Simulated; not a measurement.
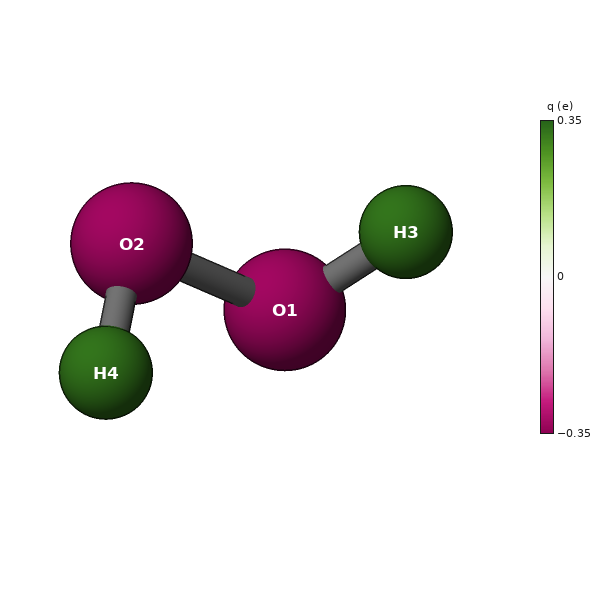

Atoms are coloured by their Mulliken charges. The geometry was computed by an optimisation with PBE0-D4/def2-TZVP. No frequency run is at hand to confirm it as a minimum. Level of theory: RKS PBE0-D4/def2-TZVP.

List the Mulliken charges.

| atom | value (e) |
| --- | --- |
| O1 | −0.33 |
| O2 | −0.33 |
| H3 | 0.33 |
| H4 | 0.33 |

Mulliken values depend strongly on the basis set and can even reverse the polarity of a bond.

Time and hardware: the PBE0-D4/def2-TZVP relaxation behind this (4 atoms in its input) took 2.3 s of wall time on 2 threads of Arm Neoverse V1. The host was shared, so the time is rough. The program was a development build.
